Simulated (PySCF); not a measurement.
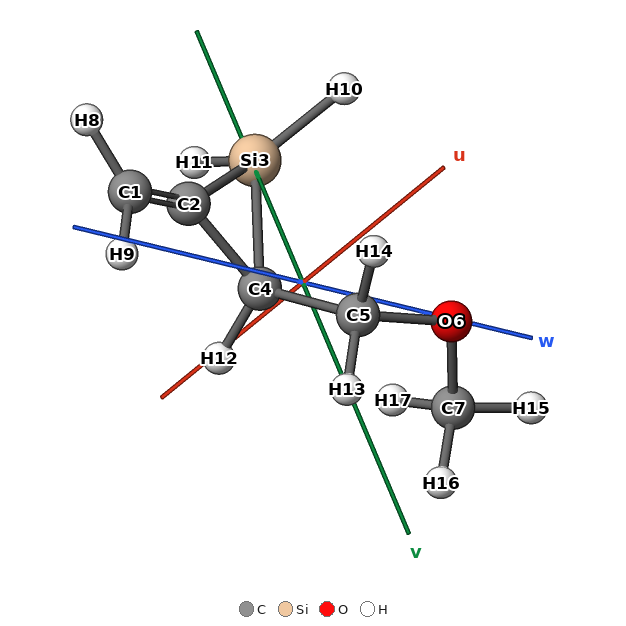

The lines u, v and w are the principal axes of the static dipole polarisability. The computed structure is the end point of a GFN2-xTB optimisation. No frequency run is at hand to confirm it as a minimum. Level of theory: CAM-B3LYP/def2-SVPD (PySCF 2.14.0).

Along which axis is the molecule most polarisable, and along which least?

Most along w (nearly parallel to the C1–C2 bond), least along u.

Give the three principal values.

u 72.5, v 96.0, w 111.7 bohr³; mean 93.4, anisotropy 34.2 bohr³.

The geometry is semi-empirical. Around Si such bond lengths and angles can be off by a tenth of an ångström or more and by several degrees, and values that hang on the shape move with them.

The TDDFT CAM-B3LYP/def2-SVPD run behind this (17 atoms in its input) took 96 s of wall time on one thread of Arm Neoverse N1, with a peak memory of 1.1 GiB. The host was shared with other jobs, which can slow a run.
